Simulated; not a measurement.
The calculation's input:

```
crystal:
  periodic: [false, false, false]
  atoms:
    - {symbol: C, position_ang: [-1.557547, 0.206341, 0.645845]}
    - {symbol: "N", position_ang: [-0.440874, 0.747419, 0.420978]}
    - {symbol: O, position_ang: [1.160491, 1.291993, -1.786798]}
    - {symbol: Si, position_ang: [-0.095738, 1.875193, -0.875168]}
    - {symbol: H, position_ang: [-2.477378, 0.384079, 0.045323]}
    - {symbol: H, position_ang: [-1.683647, -0.502915, 1.486410]}
    - {symbol: H, position_ang: [-1.237243, 2.043767, -1.823376]}
    - {symbol: H, position_ang: [0.243434, 3.168087, -0.210444]}
    - {symbol: H, position_ang: [1.967214, 1.078561, -1.307951]}
basis:
  gaussian: {orbitals: def2-TZVPD}
hamiltonian: {xc: pbe0}
output: {forces: true, orbitals: {seedname: orbitals}}
```

Launched as:

```sh
dft run input.yaml --threads 2 --pin off --max-ram 5220MiB --events-out events.jsonl --progress --plain --runs-dir runs
```

Geometry: PBE0-D4/def2-SVP.

Theory: isolated molecule in a Gaussian basis; Kohn-Sham density functional theory, functional PBE0.

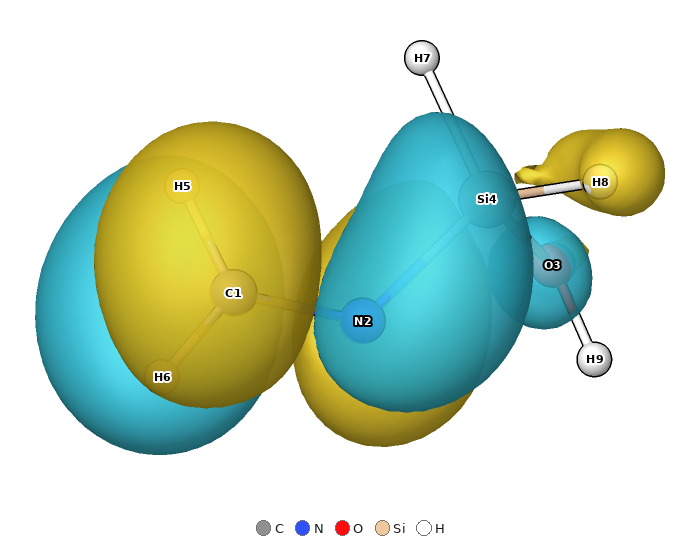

CH$_{5}$NOSi (SMILES C=N[SiH2]O). The LUMO at ±0.08 Å⁻³ᐟ² (yellow and cyan are the two phases), seen at a tilt.

> Where does this orbital lie, and at what energy?

It lies mainly on C1 (about 45 %), N2 (about 30 %), Si4 (about 10 %), H6 (about 5 %) and H5 (about 5 %); π-antibonding (π*) across C1–N2. Its energy is −1.16 eV.

The run behind this (9 atoms in its input) needed 5.1 s of wall time on 2 threads of Arm Neoverse V2. The host was shared with other jobs. The program was a development build.
